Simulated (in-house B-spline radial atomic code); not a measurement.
Computed with an in-house B-spline radial code: scalar-relativistic (spin-free one-electron X2C) BP86, spin-polarised, spherical fractional occupations, Fermi nucleus, basis-set limit. The occupation of the 6p shell is varied from Tl ([Xe] 4f14 5d10 6s2 6p1 (high spin)) to Tl with charge -0.6 ([Xe] 4f14 5d10 6s2 6p1.6 (6p: 1.6 up, 0 down)), with spherical fractional occupations. Wanted, and plotted below: the total energy less the straight line between the end points, and the eigenvalue of 6p↑.

The curve is convex (below the straight line), with the largest deviation among the points computed, −0.20 eV, at 0.3. The eigenvalue, which is the slope of the energy (Janak's theorem), moves from −2.77 eV at 0 to −0.0972 eV at 0.6. Convexity is the mark of the delocalisation error, which puts fractional charges too low; for p, d and f shells the spherical spreading of the fraction adds to it. One end point is itself fractional, so the deviation from the line between whole numbers would be larger.

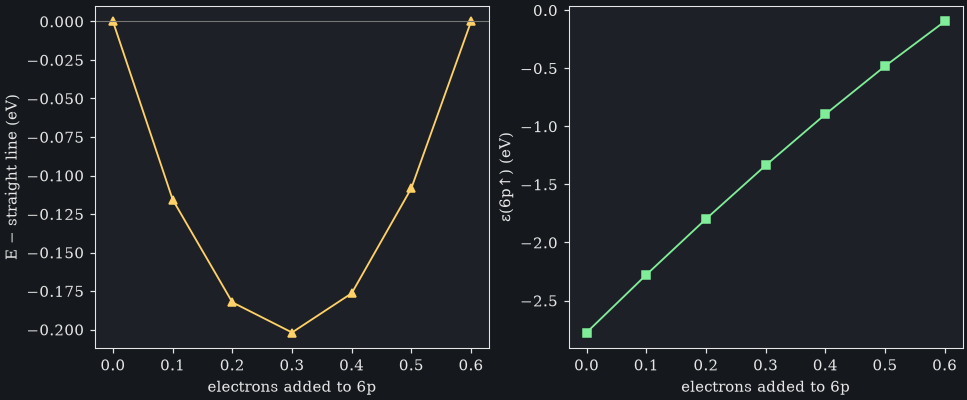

Time and hardware: 7 timed runs behind this took 0.24 to 0.66 s of wall time each (median 0.26 s), on one thread (processor not recorded).
